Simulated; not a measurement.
## Li on Pt(111): change of the work function

How does Li on the fcc site change the work function of Pt(111) as the layer fills?

Method: plane-wave DFT, PBE, built-in PAW.

## (1) Set-up

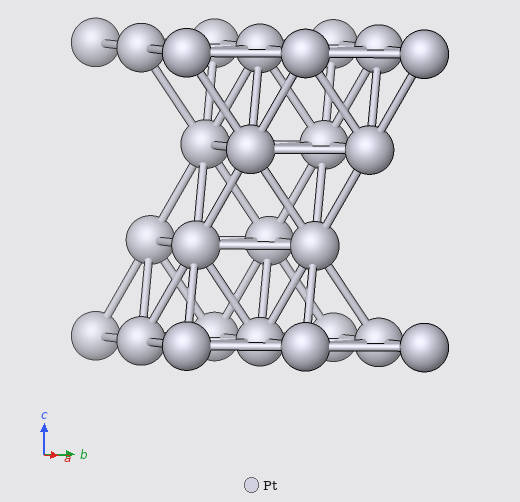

The cell as given, from the side, with the c axis up (platinum light grey). 2×2×1 cells are drawn. Some periodic images of atoms are drawn too.

The cell holds 4 atoms: 4 Pt. Its edges and angles: a = 2.772 Å, b = 2.772 Å, c = 24.790 Å, α = 90.0°, β = 90.0°, γ = 60.0°. Vacuum lies along c.

## (2) The clean slab

The bare slab comes first, as the zero from which every change is counted. The two lowest layers are held at bulk places and the upper ones relax. The dipole correction removes the false field that a one-sided slab makes across the periodic vacuum, so each face gets a flat vacuum level of its own.

Input file input.yaml:

```yaml
crystal:
  lattice:
    - [2.7718585823, 0.0, 0.0]
    - [1.3859292911, 2.4004999479, 0.0]
    - [0.0, 0.0, 24.7896391657]
  atoms:
    - { symbol: Pt, position: [0.0, 0.0, 0.3630549013] }
    - { symbol: Pt, position: [0.3333333333, 0.3333333333, 0.4543516338] }
    - { symbol: Pt, position: [0.6666666667, 0.6666666667, 0.5456483662] }
    - { symbol: Pt, position: [0.0, 0.0, 0.6369450987] }
kpoints:
  mp_grid: { grid: [12, 12, 1] }
hamiltonian:
  xc: pbe
scf:
  occupations: { method: fermi_dirac, width: 0.1 }
  convergence: { dr2_threshold: 1.0e-08 }
efield:
  axis: 3
  dipole_correction: true
  ramp_position: 0.97
  ramp_width: 0.06
relax:
  f_tol: 0.02
  max_steps: 60
  constraints: [{ sites: [0, 1] }]
output:
  write_potential: true
  write_density: true
  volumetric_format: npy
```

Launch:

```sh
$ dft run input.yaml --threads 4 --pin off --max-ram 6144MiB --backend cpu --events-out ev --progress --plain --runs-dir out
```

Numbers of over 12 decimals in the logs are rounded to 6 here.

Output:

```text
Engine: dft, x86_64-unknown-linux-gnu
Pseudopotentials: kind: paw
Pseudopotential: Pt, paw, valence charge 18, recommended cutoff 420 eV (normal), Pt.paw
Functional definition: PBE
  parameter kappa = 0.804
  parameter beta = 0.066725
  exchange = pbe_x(kappa = kappa, mu = beta*pi^2/3)
  correlation = pbe_c(beta = beta)
Crystal: 4 atoms, lattice volume = 164.946 Å³
Basis set: ecut = 420 eV, 3263 PW (Γ), exchange–correlation on 40×40×360 points (8 copies of the dense FFT grid, shifted against one another)
Bands: 44, of which v1, the nominal top of the filled ones, is band 36 counted from 1 (35 counted from 0)
Symmetry: 6 space group operations
k-points: 19 of 144 (time reversal used)
Non-local potential: Pt, projectors of the file, l = 0: 3, l = 1: 2, l = 2: 2, l = 3: 1
PAW form: soft (Blöchl's): semilocal exchange-correlation on the pseudo side does not see the compensation charge
PAW one-centre angular grid: Pt, 590 points (default); XC on 64 Gauss nodes
Initial density: superposition of atomic densities (neutral atoms: chi_scale 0, normalization atom), corrected by the library's trained network
Initial wavefunctions: pseudopotential atomic-orbital guess
Functional: x = pbe(κ = 0.804, μ = 0.219515), c = pbe(β = 0.066725)
SCF iter   1: F=—  HF=-50090.991717 eV  |F-HF|=—  |Δ(HF+E_count)|=         —  Δρ=5.75e-3  dr2=3.09e-1  ethr=1.77e-3  p=0.000 e·Å  D=2.45e-13 V/Å  ΔV_dip=-0.00 eV  dr2_dipole=3.81e-7  V_vac-E_F(+/−)=5.23/5.23 eV  ⟨swp⟩=8.8  Hψ=3876  notcnv=0  defer=3
efield: sawtooth ramp at fractional position 0.9700 (set: `efield.ramp_position`, or a place that a band, a saddle search or an elastic batch's reference lends), width 0.0600; the density the first Hamiltonian is built on has a dipole p = 0.000 e·Å; the dipole correction subtracts the counter field D = 2.45e-13 V/Å, which shifts the + side's vacuum level by -0.00 eV against the − side's; the planar-averaged density in the ramp window peaks in size at 7.4e-6 e/Å³
preconditioner: auto → LDOS  [metal: Δε(μ)=0.021 eV  Ē_g=7.789 eV  σ=0.100 eV  W_gap=0.05  n_scr=18 (ndim 8)  ℏωp=18.3 eV  f_vac=0.582  D(μ)=6.47/eV (n_scr^D=38)  β→1.0]
SCF iter   2: F=—  HF=-50090.990101 eV  |F-HF|=—  |Δ(HF+E_count)|=   1.62e-3  Δρ=3.29e-3  dr2=3.42e-2  ethr=4.29e-4  p=-0.000 e·Å  D=-9.35e-6 V/Å  ΔV_dip=0.00 eV  dr2_dipole=9.83e-8  V_vac-E_F(+/−)=5.71/5.71 eV  ⟨swp⟩=2.5  Hψ=1067  notcnv=0  defer=17
SCF iter   3: F=—  HF=-50090.987449 eV  |F-HF|=—  |Δ(HF+E_count)|=   2.65e-3  Δρ=1.41e-3  dr2=2.98e-2  ethr=4.75e-5  p=0.000 e·Å  D=7.75e-6 V/Å  ΔV_dip=-0.00 eV  dr2_dipole=2.72e-8  V_vac-E_F(+/−)=5.60/5.60 eV  ⟨swp⟩=2.6  Hψ=1528  notcnv=0  defer=17
SCF iter   4: F=—  HF=-50090.985225 eV  |F-HF|=—  |Δ(HF+E_count)|=   2.22e-3  Δρ=6.04e-4  dr2=1.66e-3  ethr=4.14e-5  p=-0.000 e·Å  D=-5.49e-7 V/Å  ΔV_dip=0.00 eV  dr2_dipole=9.84e-11  V_vac-E_F(+/−)=5.69/5.69 eV  ⟨swp⟩=2.1  Hψ=1183  notcnv=0  defer=17
SCF iter   5: F=—  HF=-50090.985132 eV  |F-HF|=—  |Δ(HF+E_count)|=   9.30e-5  Δρ=2.71e-4  dr2=8.45e-5  ethr=2.30e-6  p=-0.000 e·Å  D=-3.79e-7 V/Å  ΔV_dip=0.00 eV  dr2_dipole=9.16e-10  V_vac-E_F(+/−)=5.68/5.68 eV  ⟨swp⟩=2.7  Hψ=1289  notcnv=0  defer=17
SCF iter   6: F=—  HF=-50090.985170 eV  |F-HF|=—  |Δ(HF+E_count)|=   3.86e-5  Δρ=4.16e-5  dr2=6.88e-6  ethr=1.17e-7  p=-0.000 e·Å  D=-3.58e-7 V/Å  ΔV_dip=0.00 eV  dr2_dipole=3.87e-10  V_vac-E_F(+/−)=5.66/5.66 eV  ⟨swp⟩=2.3  Hψ=1268  notcnv=0  defer=17
SCF iter   7: F=—  HF=-50090.985173 eV  |F-HF|=—  |Δ(HF+E_count)|=   2.69e-6  Δρ=1.19e-5  dr2=1.40e-7  ethr=9.56e-9  p=-0.000 e·Å  D=-6.46e-8 V/Å  ΔV_dip=0.00 eV  dr2_dipole=8.82e-11  V_vac-E_F(+/−)=5.66/5.66 eV  ⟨swp⟩=2.1  Hψ=1242  notcnv=0  defer=15
SCF iter   8: F=-50090.985173 eV  HF=-50090.985173 eV  |F-HF|=5.50e-8  |Δ(HF+E_count)|=   2.84e-7  Δρ=3.95e-6  dr2=8.82e-9  ethr=1.39e-11  p=0.000 e·Å  D=2.49e-9 V/Å  ΔV_dip=-0.00 eV  dr2_dipole=1.15e-11  V_vac-E_F(+/−)=5.66/5.66 eV  ⟨swp⟩=8.6  Hψ=6852  notcnv=0
SCF 1 converged in 8 iterations: F = -50090.985173 eV  dr2 = 8.82e-9
  greatest PAW one-centre occupation: 1.000 electrons in one spin orbital (limit 2), on the Pt atom at site 2 (counted from 0), in its partial waves of l = 0
relax step   1: F+E_penalty+E_count = -50090.98517332 eV  Δ(F+E_penalty+E_count) = +0.000e0 eV  max|allowed force component| = 4.882e-1 eV/Å  Δτ_max = 0.0000 Å  (8 SCF iters, accepted)
Initial density: handed on by an earlier stage of this run
Initial wavefunctions: those handed on with the density
iter 1 solved again at ethr=6.41e-4 eV; its pass at ethr=3.10e-3 eV (dr2=4.62e-1 eV) is discarded
SCF iter   1: F=—  HF=-50091.029104 eV  |F-HF|=—  |Δ(HF+E_count)|=         —  Δρ=1.16e-2  dr2=4.80e-1  ethr=6.41e-4  p=0.000 e·Å  D=2.72e-7 V/Å  ΔV_dip=-0.00 eV  dr2_dipole=1.45e-1  V_vac-E_F(+/−)=5.71/5.71 eV  ⟨swp⟩=1.3  Hψ=3370  notcnv=0  defer=8
efield: sawtooth ramp at fractional position 0.9700 (set: `efield.ramp_position`, or a place that a band, a saddle search or an elastic batch's reference lends), width 0.0600; the density the first Hamiltonian is built on has a dipole p = 0.000 e·Å; the dipole correction subtracts the counter field D = 2.72e-7 V/Å, which shifts the + side's vacuum level by -0.00 eV against the − side's; the planar-averaged density in the ramp window peaks in size at 3.0e-6 e/Å³
preconditioner: auto → LDOS  [metal: Δε(μ)=0.019 eV  Ē_g=7.721 eV  σ=0.100 eV  W_gap=0.05  n_scr=18 (ndim 8)  ℏωp=18.3 eV  f_vac=0.575  D(μ)=6.64/eV (n_scr^D=50)  β→1.0]
SCF iter   2: F=—  HF=-50091.023854 eV  |F-HF|=—  |Δ(HF+E_count)|=   5.25e-3  Δρ=5.67e-3  dr2=1.45e-1  ethr=6.41e-4  p=0.004 e·Å  D=4.87e-3 V/Å  ΔV_dip=-0.12 eV  dr2_dipole=2.41e-2  V_vac-E_F(+/−)=5.55/5.67 eV  ⟨swp⟩=2.2  Hψ=1413  notcnv=0  defer=8
SCF iter   3: F=—  HF=-50091.004022 eV  |F-HF|=—  |Δ(HF+E_count)|=   1.98e-2  Δρ=2.86e-3  dr2=4.20e-2  ethr=2.02e-4  p=-0.007 e·Å  D=-7.20e-3 V/Å  ΔV_dip=0.18 eV  dr2_dipole=8.42e-5  V_vac-E_F(+/−)=5.86/5.68 eV  ⟨swp⟩=2.5  Hψ=1442  notcnv=0  defer=8
SCF iter   4: F=—  HF=-50090.997102 eV  |F-HF|=—  |Δ(HF+E_count)|=   6.92e-3  Δρ=9.64e-4  dr2=2.01e-3  ethr=5.84e-5  p=-0.003 e·Å  D=-3.38e-3 V/Å  ΔV_dip=0.08 eV  dr2_dipole=4.64e-5  V_vac-E_F(+/−)=5.76/5.68 eV  ⟨swp⟩=2.2  Hψ=1278  notcnv=0  defer=9
SCF iter   5: F=—  HF=-50090.996552 eV  |F-HF|=—  |Δ(HF+E_count)|=   5.49e-4  Δρ=2.91e-4  dr2=3.62e-4  ethr=2.79e-6  p=-0.003 e·Å  D=-2.80e-3 V/Å  ΔV_dip=0.07 eV  dr2_dipole=2.93e-5  V_vac-E_F(+/−)=5.74/5.68 eV  ⟨swp⟩=2.4  Hψ=1502  notcnv=0  defer=14
[...]
SCF iter   5: F=—  HF=-50091.007553 eV  |F-HF|=—  |Δ(HF+E_count)|=   1.07e-4  Δρ=1.80e-4  dr2=2.14e-4  ethr=1.16e-6  p=-0.001 e·Å  D=-7.97e-4 V/Å  ΔV_dip=0.02 eV  dr2_dipole=3.83e-6  V_vac-E_F(+/−)=5.69/5.67 eV  ⟨swp⟩=3.1  Hψ=1402  notcnv=0  defer=18
SCF iter   6: F=—  HF=-50091.007551 eV  |F-HF|=—  |Δ(HF+E_count)|=   1.86e-6  Δρ=9.20e-5  dr2=5.87e-5  ethr=2.97e-7  p=-0.001 e·Å  D=-1.00e-3 V/Å  ΔV_dip=0.02 eV  dr2_dipole=6.28e-8  V_vac-E_F(+/−)=5.70/5.67 eV  ⟨swp⟩=1.1  Hψ=836  notcnv=0  defer=18
SCF iter   7: F=—  HF=-50091.007561 eV  |F-HF|=—  |Δ(HF+E_count)|=   1.05e-5  Δρ=3.49e-5  dr2=1.06e-5  ethr=8.15e-8  p=-0.001 e·Å  D=-1.10e-3 V/Å  ΔV_dip=0.03 eV  dr2_dipole=8.94e-8  V_vac-E_F(+/−)=5.70/5.67 eV  ⟨swp⟩=1.3  Hψ=850  notcnv=0  defer=18
SCF iter   8: F=—  HF=-50091.007542 eV  |F-HF|=—  |Δ(HF+E_count)|=   1.95e-5  Δρ=1.21e-5  dr2=9.32e-7  ethr=1.47e-8  p=-0.001 e·Å  D=-1.07e-3 V/Å  ΔV_dip=0.03 eV  dr2_dipole=4.25e-9  V_vac-E_F(+/−)=5.70/5.67 eV  ⟨swp⟩=1.3  Hψ=861  notcnv=0  defer=18
SCF iter   9: F=—  HF=-50091.007565 eV  |F-HF|=—  |Δ(HF+E_count)|=   2.35e-5  Δρ=4.45e-6  dr2=4.80e-8  ethr=1.29e-9  p=-0.001 e·Å  D=-1.05e-3 V/Å  ΔV_dip=0.03 eV  dr2_dipole=2.20e-11  V_vac-E_F(+/−)=5.70/5.67 eV  ⟨swp⟩=2.0  Hψ=1208  notcnv=0  defer=17
SCF iter  10: F=-50091.007565 eV  HF=-50091.007565 eV  |F-HF|=8.50e-9  |Δ(HF+E_count)|=   3.09e-8  Δρ=1.25e-6  dr2=6.42e-9  ethr=1.39e-11  p=-0.001 e·Å  D=-1.05e-3 V/Å  ΔV_dip=0.03 eV  dr2_dipole=6.74e-10  V_vac-E_F(+/−)=5.70/5.67 eV  ⟨swp⟩=10.8  Hψ=6133  notcnv=0
SCF 3 converged in 10 iterations: F = -50091.007565 eV  dr2 = 6.42e-9
relax step   3: F+E_penalty+E_count = -50091.00756550 eV  Δ(F+E_penalty+E_count) = -1.103e-2 eV  max|allowed force component| = 7.115e-2 eV/Å  Δτ_max = 0.0918 Å  (10 SCF iters, accepted)
SCF iter   1: F=—  HF=-50091.008202 eV  |F-HF|=—  |Δ(HF+E_count)|=         —  Δρ=8.74e-4  dr2=5.06e-3  ethr=8.17e-5  p=-0.001 e·Å  D=-1.05e-3 V/Å  ΔV_dip=0.03 eV  dr2_dipole=1.69e-3  V_vac-E_F(+/−)=5.70/5.68 eV  ⟨swp⟩=2.1  Hψ=1462  notcnv=0  defer=18
efield: sawtooth ramp at fractional position 0.9700 (set: `efield.ramp_position`, or a place that a band, a saddle search or an elastic batch's reference lends), width 0.0600; the density the first Hamiltonian is built on has a dipole p = -0.001 e·Å; the dipole correction subtracts the counter field D = -1.05e-3 V/Å, which shifts the + side's vacuum level by +0.03 eV against the − side's; the planar-averaged density in the ramp window peaks in size at 2.0e-6 e/Å³
preconditioner: auto → LDOS  [metal: Δε(μ)=0.023 eV  Ē_g=7.759 eV  σ=0.100 eV  W_gap=0.06  n_scr=18 (ndim 8)  ℏωp=18.3 eV  f_vac=0.578  D(μ)=6.69/eV (n_scr^D=50)  β→1.0]
SCF iter   2: F=—  HF=-50091.008105 eV  |F-HF|=—  |Δ(HF+E_count)|=   9.76e-5  Δρ=3.88e-4  dr2=1.13e-3  ethr=7.03e-6  p=-0.001 e·Å  D=-6.34e-4 V/Å  ΔV_dip=0.02 eV  dr2_dipole=3.13e-4  V_vac-E_F(+/−)=5.69/5.67 eV  ⟨swp⟩=2.1  Hψ=1263  notcnv=0  defer=18
SCF iter   3: F=—  HF=-50091.008016 eV  |F-HF|=—  |Δ(HF+E_count)|=   8.92e-5  Δρ=2.54e-4  dr2=3.19e-4  ethr=1.57e-6  p=-0.002 e·Å  D=-1.78e-3 V/Å  ΔV_dip=0.04 eV  dr2_dipole=1.14e-6  V_vac-E_F(+/−)=5.72/5.67 eV  ⟨swp⟩=2.1  Hψ=1334  notcnv=0  defer=18
SCF iter   4: F=—  HF=-50091.007965 eV  |F-HF|=—  |Δ(HF+E_count)|=   5.06e-5  Δρ=5.52e-5  dr2=1.73e-5  ethr=4.43e-7  p=-0.001 e·Å  D=-1.25e-3 V/Å  ΔV_dip=0.03 eV  dr2_dipole=8.32e-7  V_vac-E_F(+/−)=5.70/5.67 eV  ⟨swp⟩=2.6  Hψ=1384  notcnv=0  defer=18
SCF iter   5: F=—  HF=-50091.007946 eV  |F-HF|=—  |Δ(HF+E_count)|=   1.97e-5  Δρ=2.60e-5  dr2=4.55e-6  ethr=2.40e-8  p=-0.001 e·Å  D=-1.28e-3 V/Å  ΔV_dip=0.03 eV  dr2_dipole=1.21e-7  V_vac-E_F(+/−)=5.70/5.67 eV  ⟨swp⟩=2.7  Hψ=1356  notcnv=0  defer=18
SCF iter   6: F=—  HF=-50091.007983 eV  |F-HF|=—  |Δ(HF+E_count)|=   3.73e-5  Δρ=1.36e-5  dr2=1.33e-6  ethr=6.32e-9  p=-0.001 e·Å  D=-1.27e-3 V/Å  ΔV_dip=0.03 eV  dr2_dipole=2.86e-9  V_vac-E_F(+/−)=5.70/5.67 eV  ⟨swp⟩=1.2  Hψ=826  notcnv=0  defer=18
SCF iter   7: F=—  HF=-50091.007983 eV  |F-HF|=—  |Δ(HF+E_count)|=   1.03e-7  Δρ=5.22e-6  dr2=2.29e-7  ethr=1.84e-9  p=-0.001 e·Å  D=-1.26e-3 V/Å  ΔV_dip=0.03 eV  dr2_dipole=3.74e-9  V_vac-E_F(+/−)=5.70/5.67 eV  ⟨swp⟩=1.2  Hψ=830  notcnv=0  defer=18
SCF iter   8: F=—  HF=-50091.007983 eV  |F-HF|=—  |Δ(HF+E_count)|=   2.13e-8  Δρ=1.99e-6  dr2=1.78e-8  ethr=3.19e-10  p=-0.001 e·Å  D=-1.27e-3 V/Å  ΔV_dip=0.03 eV  dr2_dipole=2.51e-10  V_vac-E_F(+/−)=5.70/5.67 eV  ⟨swp⟩=1.3  Hψ=909  notcnv=0  defer=18
SCF iter   9: F=-50091.007983 eV  HF=-50091.007983 eV  |F-HF|=3.22e-9  |Δ(HF+E_count)|=   1.65e-8  Δρ=5.77e-7  dr2=7.86e-10  ethr=1.39e-11  p=-0.001 e·Å  D=-1.27e-3 V/Å  ΔV_dip=0.03 eV  dr2_dipole=3.23e-12  V_vac-E_F(+/−)=5.70/5.67 eV  ⟨swp⟩=9.9  Hψ=5733  notcnv=0
SCF 4 converged in 9 iterations: F = -50091.007983 eV  dr2 = 7.86e-10
relax step   4: F+E_penalty+E_count = -50091.00798290 eV  Δ(F+E_penalty+E_count) = -4.174e-4 eV  max|allowed force component| = 3.488e-4 eV/Å  Δτ_max = 0.0131 Å  (9 SCF iters, accepted)
NSCF: frozen V_eff on 19 k-points
the band table was solved once a step of the walk had ended and its energy, with any forces and stress, was formed, with the checks that follow a solve (4584 applications of the Hamiltonian). They found nothing against the state; the energy, forces and stress were not computed again (output.eigenvalues in the input reference)
SCF converged after 9 iterations
Free energy (F): -50091.007983 eV
Harris-Foulkes:  -50091.007983 eV  (|F-HF|=3.22e-9)
Internal energy: -50090.790083 eV  (E = F + TS)
E sigma→0 (E₀):  -50090.899033 eV
Entropy (-TS):   -0.217900 eV (-54.475 meV/atom)
Fermi energy:    4.900471 eV
Dipole field:    D = -0.001268 V/Å  (p = -0.001156 e·Å, saw-weighted, corrected)
Work function:   Φ+ = 5.7030 eV   Φ− = 5.6716 eV
Levels:          The Fermi level and band energies are counted from a zero that moves with the ramp; work functions are not
--- Per-component energies (eV) ---
  E_band       = -1818.910558
  E_kinetic    = 2546.761398
  E_local      = -123966.042189  (includes V_loc(G=0)·N_el)
  E_nonlocal   = 800.189995
  E_hartree    = 60581.100997
  E_xc         = -1044.614578
  E_vxc        = -1207.827318  (∫ρ·V_xc dr)
  E_paw        = -37816.082998  (= ΣΔE_a)
  E_vpaw       = -1154.195293  (= ΣTr[D̂ρ^β])
  E_aug_tail   = 0.000812  (compensation charges beyond the density's cutoff)
  E_efield     = 0.000001  (sawtooth field / dipole correction)
  E_vefield    = 0.003641  (∫n·V_field dr)
  E_ewald      = 48807.896479
  E_smearing   = -0.217900  (= −TS)
  E_closure    = 0.000000  (closes the sum)
  Σ components = -50091.007983   (vs F -50091.007983, Δ=0.00e0)
--- Forces (eV/Å), atoms counted from 1 ---
  atom   1  Pt    -0.00000000    -0.00000000    -0.48014114
  atom   2  Pt     0.00000000    -0.00000000     0.47992543
  atom   3  Pt    -0.00000000    -0.00000000     0.00034883
  atom   4  Pt     0.00000000     0.00000000    -0.00014207
  max |Σ_I F_I| component: 8.96e-6 eV/Å
--- Band table (eV; the first three rows and the last of 19) ---
  k-point 0: bands = [... 32 lower, 3.3721, 3.7295, 3.7295, 4.4538, 4.4538, 4.4677, 4.8736, 4.8736, ... 4 higher]
  k-point 1: bands = [... 32 lower, 3.2564, 3.5694, 3.7370, 3.8498, 4.2372, 4.4477, 4.8839, 5.4119, ... 4 higher]
  k-point 2: bands = [... 32 lower, 3.0456, 3.1540, 3.4980, 3.7132, 4.4250, 4.6025, 4.9064, 6.3631, ... 4 higher]
  k-point 18: bands = [... 32 lower, 4.2535, 4.5924, 4.6084, 4.6216, 9.8513, 9.8824, 9.8903, 10.6257, ... 4 higher]
--- Relaxed structure (4 steps of the walk, 4 accepted, 0 SCFs on fresh bases) ---
  F+E_penalty+E_count = -50091.00798290 eV   max|allowed force component| = 3.488e-4 eV/Å
  atoms:
    - { symbol: Pt, position: [0.0, 0.0, 0.363055] }
    - { symbol: Pt, position: [0.333333, 0.333333, 0.454352] }
    - { symbol: Pt, position: [0.666667, 0.666667, 0.547405] }
    - { symbol: Pt, position: [1.7860744024394273e-18, -8.930372012197117e-19, 0.641619] }
```

It took 7.6 s on 4 threads of Intel Xeon Platinum 8559C (Emerald Rapids), shared host; peak memory 0.62 GiB; 29 s of CPU time.

Step by step:

```tsv
step	energy less that of the first step (eV)	largest force component (eV/Å)
1	0.0000	0.4882
2	-0.0114	0.3306
3	-0.0224	0.0711
4	-0.0228	0.0003
```

The run keeps the 6 symmetry operations that it works with, so distortions that break them were not tested.

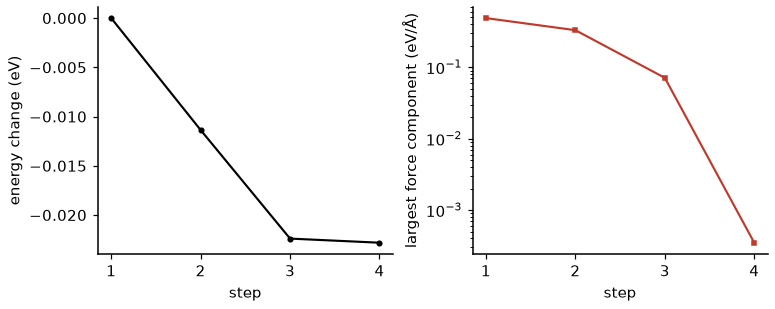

Energy and largest force along the relaxation.

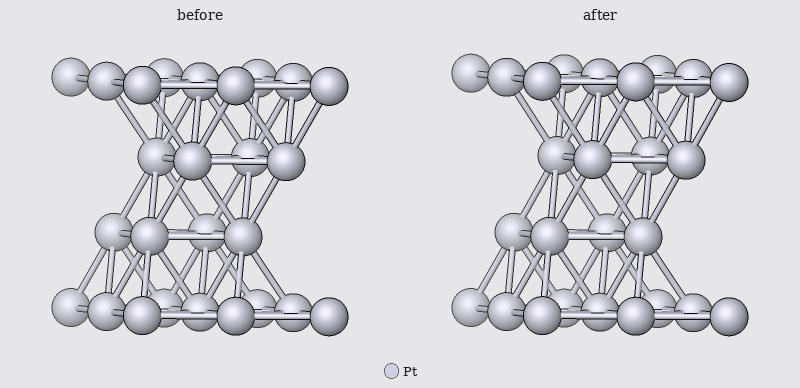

Before and after, at one scale.

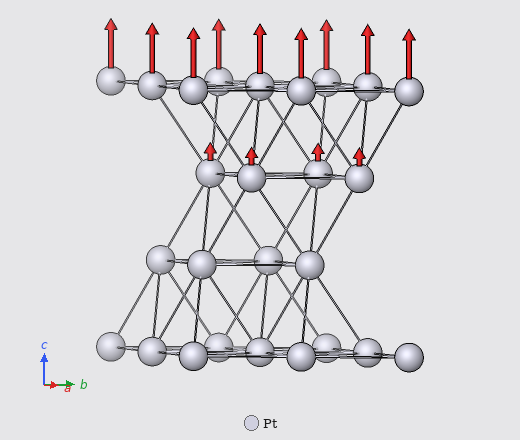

Displacements in the relaxation, exaggerated; the longest in the cell stands for 0.12 Å. 2×2×1 cells are drawn. Some periodic images of atoms are drawn too.

The atoms that moved most (Å):

```tsv
atom	dx	dy	dz	length
Pt4	0.000	0.000	0.116	0.116
Pt3	0.000	0.000	0.044	0.044
```

Final coordinates:

```xyz
4
Lattice="2.7719 0.0000 0.0000 1.3859 2.4005 0.0000 0.0000 0.0000 24.7896" Properties=species:S:1:pos:R:3
Pt    0.0000    0.0000    9.0000
Pt    1.3859    0.8002   11.2632
Pt    2.7719    1.6003   13.5700
Pt    0.0000    0.0000   15.9055
```

This step gave:

```yaml
energy_at_zero_smearing: -50090.8990 eV
work_function_upper_face: 5.703 eV
work_function_lower_face: 5.672 eV
dipole_along_the_normal: -0.001156 e·Å
step_between_the_vacuum_levels: 0.03144 eV
```

Running mean over 2.263 Å of the planar mean; the ramp of the sawtooth is left out. Table of electron's electrostatic potential energy less the Fermi level by z:

```tsv
z (Å)	electron's electrostatic potential energy less the Fermi level (eV)
4	5.67
5	5.67
6	5.61
7	4.60
8	-4.97
9	-11.6
10	-12.1
11	-12.2
12	-11.8
13	-11.9
14	-11.8
15	-11.2
16	-11.3
17	-3.69
18	4.90
19	5.66
20	5.70
21	5.70
```

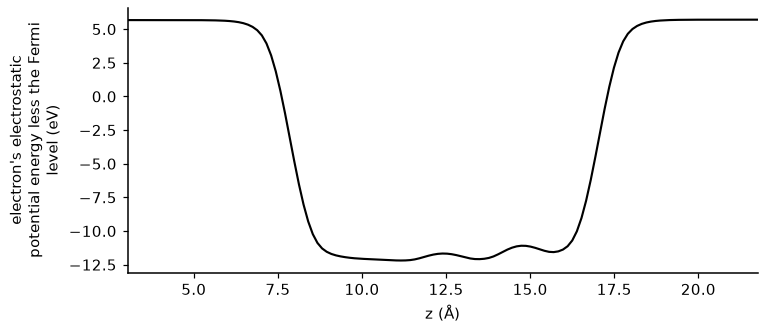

Electron's electrostatic potential energy less the Fermi level, plotted against z.

The relaxation took 4 steps and lowered the energy by 0.023 eV; the largest force on the free atoms ends at 3.5e-4 eV/Å.

The work function of the upper face is 5.70 eV.

(Continued in part 2 of 3.)

[Logs are printed without paths, hosts, clocks, repeated set-up lines and the standing remarks that a program may print on its own settings, such as how far it seeks lower states.]

[Hosts, paths, dates, database ids (printed as entryN), source tags and the programs' standing remarks are cut or masked in the printed files.]

[Maps of the electrostatic potential energy from the program leave out the sawtooth potential of an applied field or a dipole correction, so their vacuum need not be flat; planar profiles and work functions include it.]
